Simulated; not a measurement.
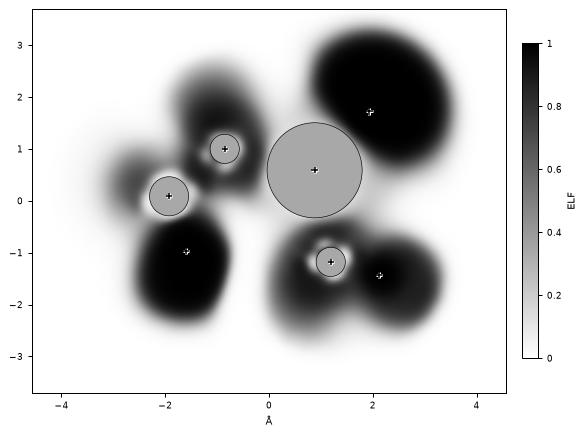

The ELF on a plane through atoms (crosses mark nuclei in the plane; grey discs cover the cores).

The calculation used RKS B3LYP/def2-SVP.

Candidates:
A. CH₅GaO₂
B. C₂H₈AlN···HF

> Which candidate gave the map?

Candidate A: CH₅GaO₂ on the plane of atoms C1, O2 and Ga3, which holds C, O, Ga and H. C–O (1.41 Å): the ELF peaks at about 0.90 between the atoms; a polar covalent bond. Ga–O (1.78 Å): the ELF peaks at about 0.85 in the valence shell of O, 0.6 Å from its nucleus, and is about 0.25 at the midpoint.

Timing: of two timed runs behind this (B3LYP/def2-SVP relaxation), the shorter took 28 s of wall time and the longer 31 s, on 2 to 4 threads of Arm Neoverse N1. Shared hosts; development build.
